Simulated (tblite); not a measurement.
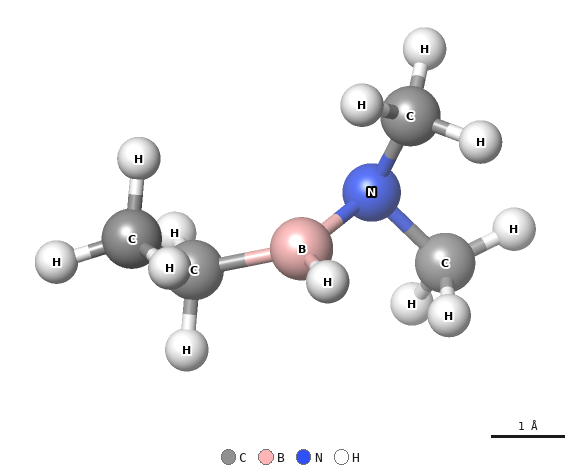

C4H12BN, before the relaxation. Style: ball-and-stick. Shown at a tilt.

Computed with tblite, GFN2-xTB geometry optimisation, gas phase.

```xyz
18

C     2.5960   -0.1112    0.0702
C     1.5058    0.8448   -0.4220
B     0.1436    0.1788    0.0389
N    -1.0303   -0.0112   -0.9463
C    -2.0780    0.8780   -0.4541
C    -1.3961   -1.4100   -0.8284
H     3.6016    0.3120   -0.0008
H     2.2984   -0.3803    1.1190
H     2.4804   -1.0427   -0.5301
H     1.5393    1.0167   -1.4961
H     1.6156    1.7771    0.1682
H     0.0384   -0.1121    1.1875
H    -1.8076    1.8856   -0.8634
H    -3.0798    0.5518   -0.7493
H    -1.9236    0.9612    0.6374
H    -2.2289   -1.4977   -0.0750
H    -1.7359   -1.8526   -1.7690
H    -0.5474   -1.9818   -0.3630
```

Where does the relaxation end?

After 108 geometry steps the energy has fallen by 181.9 kJ/mol. The atom that moves furthest after the best rigid fit is H12 (1.90 Å). Largest moves by element: H 1.90 Å, C 0.77 Å, B 0.72 Å, N 0.66 Å. Some distances before and after: B3–N4 1.544 → 1.383 Å, C5–H13 1.121 → 1.085 Å, C1–H8 1.123 → 1.088 Å, C6–H16 1.126 → 1.095 Å. Among the angles between lasting bonds that change: B3–N4–C5 104.8° → 125.3°, B3–N4–C6 105.0° → 123.6°, C1–C2–B3 104.8° → 114.1°. Among other motions, groups turn about C2–B3 by about 50°. Cost: 0.48 s on 1 thread of Arm Neoverse V2 (shared host).

Final geometry:

```xyz
18

C     2.7990    0.3225    0.0230
C     1.3350    0.7216   -0.1687
B     0.3138   -0.5031   -0.1099
N    -1.0336   -0.3447   -0.3777
C    -1.6748    0.9031   -0.7255
C    -1.9898   -1.4286   -0.3389
H     3.4505    1.1958    0.0033
H     2.9354   -0.1844    0.9755
H     3.1143   -0.3550   -0.7673
H     1.2534    1.2490   -1.1242
H     1.0795    1.4557    0.6026
H     0.6899   -1.5790    0.1736
H    -0.9440    1.7038   -0.7706
H    -2.1688    0.8214   -1.6996
H    -2.4355    1.1624    0.0187
H    -2.7749   -1.2243    0.3967
H    -2.4678   -1.5543   -1.3163
H    -1.4904   -2.3554   -0.0710
```

The end point in the same view:

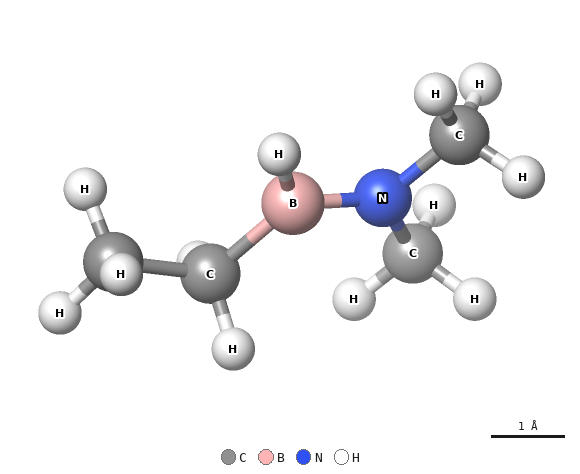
